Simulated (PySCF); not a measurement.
## Electronic structure of C$_{3}$H$_{10}$O$_{2}$Si$_{2}$ in real space

```xyz
17

C    -2.7158   -0.8808    0.0116
C    -1.9400    0.4105   -0.2023
C    -0.4451    0.1908   -0.1949
O     0.0787   -0.8806   -0.0031
O     0.2330    1.2925   -0.4161
Si    1.9195    1.3802   -0.4548
Si    2.7361   -0.7368   -0.0477
H    -2.4975   -1.5880   -0.7843
H    -2.4307   -1.3389    0.9550
H    -3.7842   -0.6818    0.0237
H    -2.2010    0.8756   -1.1560
H    -2.1649    1.1382    0.5818
H     2.1085    2.4391    0.5408
H     2.0826    1.9849   -1.7801
H     2.4070   -1.2477    1.2824
H     4.2111   -0.6332   -0.0746
H     2.3957   -1.7120   -1.0829
```

Geometry: GFN2-xTB.

Method: PBE0/def2-SVPD, SCF density, gas phase in PySCF.

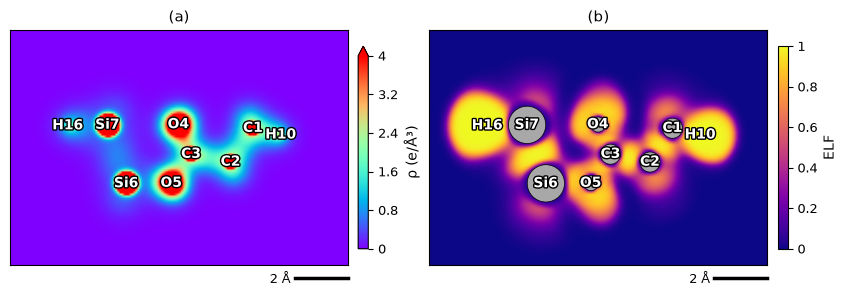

Figure 1. (a) total electron density; (b) ELF on the plane of atoms C1, C2 and C3. Grey discs cover the atomic cores in the ELF map.

What does the map show?

Answer. Atoms in the plane: C, O, Si and H. C–O (1.21 Å): ρ at the midpoint is about 3.3 e/Å³; the ELF peaks at about 0.90 between the atoms; a short, multiple covalent bond. C–C (1.51 Å): ρ is about 1.7 e/Å³ halfway; the ELF peaks at about 0.95 between the atoms; a covalent bond. Si–O (1.69 Å): ρ is about 0.99 e/Å³ halfway; the ELF peaks at about 0.90 between the atoms (a shared but strongly polarised pair). Si–Si (2.31 Å): ρ at the midpoint is about 0.68 e/Å³; the ELF peaks at about 1 between the atoms; localised, covalent bonding. C–H (1.09 Å): ρ at the midpoint is about 2 e/Å³; the ELF climbs to about 1 towards the hydrogen, as it does in any bond to H (an ordinary covalent bond to hydrogen). The ELF also peaks beside O5 and O4, away from the bonds: lone-pair regions.

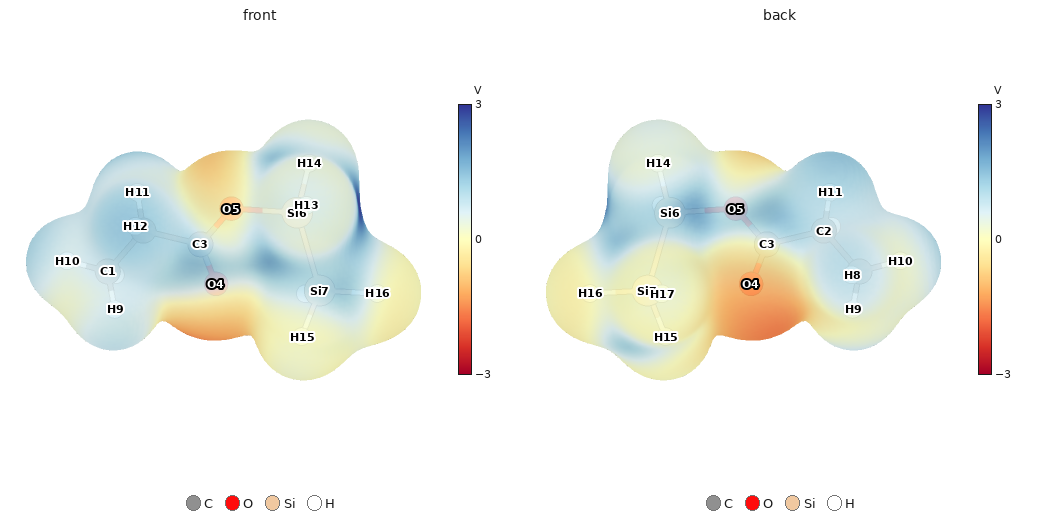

Figure 2. The electrostatic potential painted on the density surface at 0.004 e/bohr³, seen from the front and from behind; the colour scale runs from red (negative) to blue (positive).

Where is the surface potential most negative and most positive?

Answer. The most negative region (about −1.6 V) lies over O4, the most positive (about +2.6 V) over Si6. O4 is a likely acceptor of a hydrogen bond.

The TDDFT PBE0/def2-SVPD run behind this (17 atoms in its input) needed 52 s (wall time) on one thread of Arm Neoverse V1, with a peak memory of 0.9 GiB. The host was shared with other jobs, which can slow a run.
